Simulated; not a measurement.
# Phonons of Al

A slab with the composition Al, 8.2 Å thick; a = 2.749 Å in the plane. Frequencies computed with LDA by density-functional perturbation theory on 4 × 4 × 1 wavevectors. The density of states beside it is slightly smoothed.

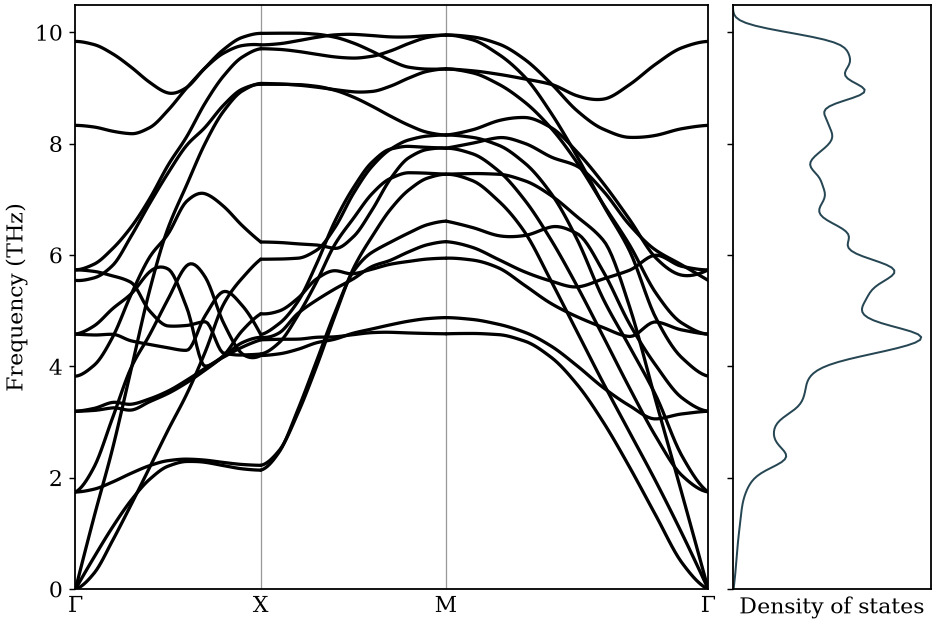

## Questions

1. What is the highest frequency on the path, in THz and in cm⁻¹?
2. How many atoms does the primitive cell hold, judging by the number of branches?

## Answers

1. 9.99 THz, which is 333 cm⁻¹.
2. Five: there are 15 branches, three for each atom.

Cost of the run (DFPT phonons, LDA, Al, 5 atoms, k-mesh 12×12×1, cutoff 420 eV, q-mesh 4×4×1): 5.6 min of wall time on 4 threads of Arm Neoverse V1, shared host.
